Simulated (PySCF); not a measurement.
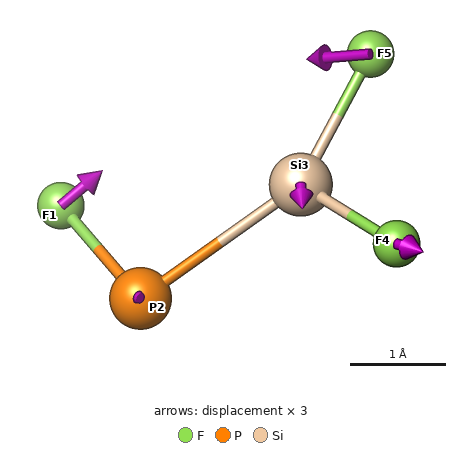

This is a relaxation of SiPF3. The starting structure is drawn; purple arrows show the displacements, 3 times their true length. The two geometries are superimposed by the best rigid fit.

Style: ball-and-stick. Shown at a tilt.

The start comes from GFN2-xTB. Its atoms were then displaced at random by about 0.01 Å.

All numbers below come from PySCF, PBE0-D3(BJ)/def2-SVP geometry optimisation, gas phase. 

Question: Atoms of which element are displaced furthest, and by how much?

Answer: Fluorine: up to 0.27 Å, against 0.11 Å for silicon.

Question: What did the optimiser do to the structure, and how much energy did it gain?

Answer: Over 6 geometry steps the energy falls by 4.67 kcal/mol. The atom that moves furthest after the best rigid fit is F5 (0.27 Å). By element the largest moves are F 0.27 Å, Si 0.11 Å, P 0.04 Å. Some distances before and after: Si3–F4 1.555 → 1.605 Å, F1–P2 1.685 → 1.645 Å, Si3–F5 1.584 → 1.603 Å, P2–Si3 2.111 → 2.097 Å. Bond angles that change, for instance: P2–Si3–F5 145.8° → 131.0°, F4–Si3–F5 99.4° → 107.1°, P2–Si3–F4 114.8° → 121.9°.

Run time: the PBE0-D3(BJ)/def2-SVP geometry optimisation behind this (5 atoms in its input) took 12 s on one thread of Arm Neoverse V1, with a peak memory of 0.33 GiB. The host was shared, so the time is rough.
